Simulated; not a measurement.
# H on Si(100)-2x1, Cl-covered but for one site, underside capped with H: two geometries relaxed

Are the two ends of the hop by a lattice vector of the surface separate minima, and which lies lower? Each is relaxed from a guess. The slab cell is 2×2, and the adsorbate is set down on it by hand.

Program: an electronic-structure code. Level of theory: DFT r2SCAN, plane waves, PAW, scalar-relativistic, no spin polarisation. These are calculated values, not measurements.

**1. The system as given**

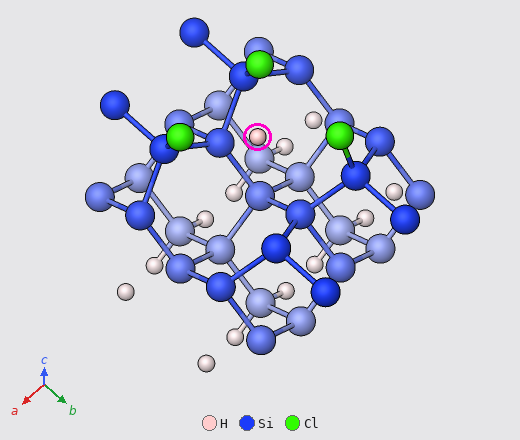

Start, viewed from above, slightly tilted; hydrogen pink, silicon blue, chlorine green. Each atom of the cell is drawn once, at one copy chosen for all pictures, so bonds across the cell's faces may be missing, with copies of the slab's atoms added to fill out the patch; deeper layers are paler. Ringed: H32.

The coordinates stand in the first input below.

**2. End point A**

File input.yaml:

```yaml
crystal:
  lattice:
    - [7.67918, 0.0, 0.0]
    - [0.0, 7.67918, 0.0]
    - [0.0, 0.0, 20.219735]
  atoms:
    - { symbol: H, position: [0.409392, 0.0, 0.0494566] }
    - { symbol: H, position: [0.090608, 0.0, 0.0494566] }
    - { symbol: H, position: [0.909392, 0.0, 0.0494566] }
    - { symbol: H, position: [0.590608, 0.0, 0.0494566] }
    - { symbol: H, position: [0.409392, 0.5, 0.0494566] }
    - { symbol: H, position: [0.090608, 0.5, 0.0494566] }
    - { symbol: H, position: [0.909392, 0.5, 0.0494566] }
    - { symbol: H, position: [0.590608, 0.5, 0.0494566] }
    - { symbol: Si, position: [0.25, 0.0, 0.0922613] }
    - { symbol: Si, position: [0.75, 0.0, 0.0922613] }
    - { symbol: Si, position: [0.25, 0.5, 0.0922613] }
    - { symbol: Si, position: [0.75, 0.5, 0.0922613] }
    - { symbol: Si, position: [0.25, 0.25, 0.1593987] }
    - { symbol: Si, position: [0.75, 0.25, 0.1593987] }
    - { symbol: Si, position: [0.25, 0.75, 0.1593987] }
    - { symbol: Si, position: [0.75, 0.75, 0.1593987] }
    - { symbol: Si, position: [0.0, 0.25, 0.2265361] }
    - { symbol: Si, position: [0.5, 0.25, 0.2265361] }
    - { symbol: Si, position: [0.0, 0.75, 0.2265361] }
    - { symbol: Si, position: [0.5, 0.75, 0.2265361] }
    - { symbol: Si, position: [0.0, 0.0, 0.2936735] }
    - { symbol: Si, position: [0.5, 0.0, 0.2936735] }
    - { symbol: Si, position: [0.0, 0.5, 0.2936735] }
    - { symbol: Si, position: [0.5, 0.5, 0.2936735] }
    - { symbol: Si, position: [0.25, 0.0969069, 0.3558652] }
    - { symbol: Si, position: [0.75, 0.0969069, 0.3558652] }
    - { symbol: Si, position: [0.25, 0.4030931, 0.3558652] }
    - { symbol: Si, position: [0.75, 0.4030931, 0.3558652] }
    - { symbol: Cl, position: [0.75, -0.0012422, 0.4559771] }
    - { symbol: Cl, position: [0.25, 0.5012422, 0.4559771] }
    - { symbol: Cl, position: [0.75, 0.5012422, 0.4559771] }
    - { symbol: H, position: [-0.0051119, 0.7313413, 0.4406455] }
basis:
  ecutwfc: 500.0
kpoints:
  mp_grid: { grid: [2, 2, 1] }
hamiltonian:
  xc: r2scan
  pseudopotentials: { kind: paw, paw: { folder: soft_1 } }
scf:
  occupations: { method: gaussian, width: 0.02 }
  lower_state_search: "off"
relax:
  f_tol: 0.03
  max_steps: 60
  adjacent_minimum: "off"
  constraints: [{ sites: [0, 1, 2, 3, 4, 5, 6, 7, 8, 9, 10, 11] }]
output:
  write_density: true
  write_potential: true
  elf: true
  volumetric_format: npy
```

The run is started by

```console
$ dft run input.yaml --threads 4 --pin off --max-ram 10240MiB --backend cpu --events-out ev --progress --plain --runs-dir out
```

What it wrote, shortened:

```text
Warning: RAYON_NUM_THREADS=4 ignored (pool sized by the plan → 4); use --threads N
[...]
Pseudopotentials: kind: paw
Pseudopotential: H, paw, valence charge 1, recommended cutoff 500 eV (meta_gga), <dir>
Pseudopotential: Si, paw, valence charge 4, recommended cutoff 500 eV (meta_gga), <dir>
Pseudopotential: Cl, paw, valence charge 7, recommended cutoff 500 eV (meta_gga), <dir>
Functional definition: r2SCAN
[...]
Crystal: 32 atoms, lattice volume = 1192.354 Å³
Basis set: ecut = 500 eV, 30213 PW (Γ), exchange–correlation on 240×240×600 points (64 copies of the dense FFT grid, shifted against one another)
Bands: 87, of which v1, the nominal top of the filled ones, is band 55 counted from 1 (54 counted from 0)
Symmetry: 1 space group operations
[...]
relax step  10: F+E_penalty+E_count = -16175.37772283 eV  Δ(F+E_penalty+E_count) = -6.426e-1 eV  max|allowed force component| = 1.921e0 eV/Å  Δτ_max = 0.1950 Å  (5 SCF iters, dr2 threshold 1.00e-4 eV, accepted)
[...]
relax step  13: F+E_penalty+E_count = -16176.28659413 eV  Δ(F+E_penalty+E_count) = -1.838e-1 eV  max|allowed force component| = 5.291e-1 eV/Å  Δτ_max = 0.2000 Å  (5 SCF iters, dr2 threshold 1.00e-4 eV, accepted)
[...]
relax step  14: F+E_penalty+E_count = -16176.43414108 eV  Δ(F+E_penalty+E_count) = -1.475e-1 eV  max|allowed force component| = 4.507e-1 eV/Å  Δτ_max = 0.1949 Å  (5 SCF iters, dr2 threshold 1.00e-4 eV, accepted)
[...]
relax step  15: F+E_penalty+E_count = -16176.53869457 eV  Δ(F+E_penalty+E_count) = -1.046e-1 eV  max|allowed force component| = 3.119e-1 eV/Å  Δτ_max = 0.2000 Å  (5 SCF iters, dr2 threshold 1.00e-4 eV, accepted)
```

(Part 1 of 3 ends here.)

Of two timed runs behind this (r2SCAN relaxation; inputs of 32 atoms), the shorter needed 8.2 min of wall time and the longer 10 min, on 4 threads of Arm Neoverse V1. The hosts were shared, so the times are rough. The program was a development build.
